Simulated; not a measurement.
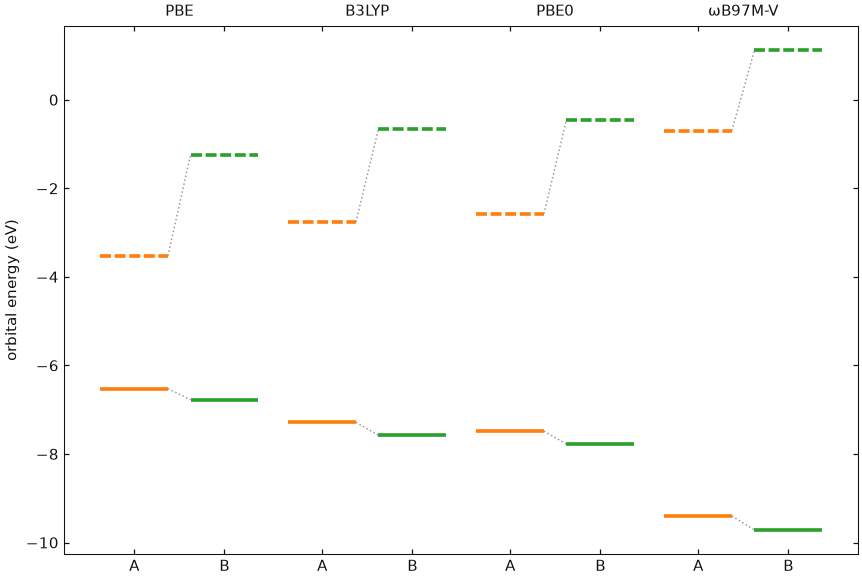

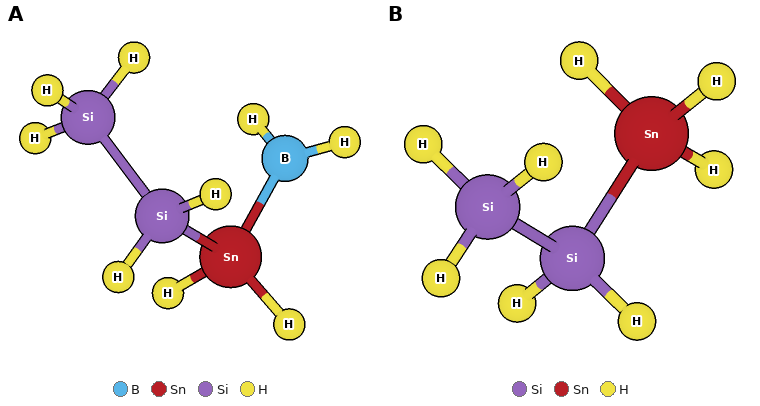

One change: A, BSnSi₂H₉ (SMILES [BH2][SnH2][SiH2][SiH3]), becomes B, SnSi₂H₈ (SMILES [SiH3][SiH2][SnH3]). BH₂ on Sn is replaced by H. HOMO (solid) and LUMO (dashed) computed in def2-TZVPP at PBE0-D4/def2-TZVP geometries, both minima by their frequencies, gas phase. Empty levels above zero depend strongly on the basis.

Question: What does the change do to HOMO and LUMO?

Answer: PBE: the HOMO falls by 0.25 eV, the LUMO rises by 2.28 eV, and the separation goes from 3.00 to 5.53 eV. B3LYP: the HOMO falls by 0.30 eV, the LUMO rises by 2.11 eV, and the separation goes from 4.52 to 6.93 eV. PBE0: the HOMO falls by 0.29 eV, the LUMO rises by 2.12 eV, and the separation goes from 4.91 to 7.33 eV. ωB97M-V: the HOMO falls by 0.31 eV, the LUMO rises by 1.82 eV, and the separation goes from 8.70 to 10.83 eV.

Question: Do the functionals agree on the effect?

Answer: They agree on the direction for both levels; the HOMO shift lies between −0.31 and −0.25 eV and the LUMO shift between 1.82 and 2.28 eV, while the separations themselves differ by up to 5.7 eV between functionals.

Caveats: core potentials past krypton; spin-orbit coupling is left out, and with Sn it can shift these values; one conformer of each flexible molecule.
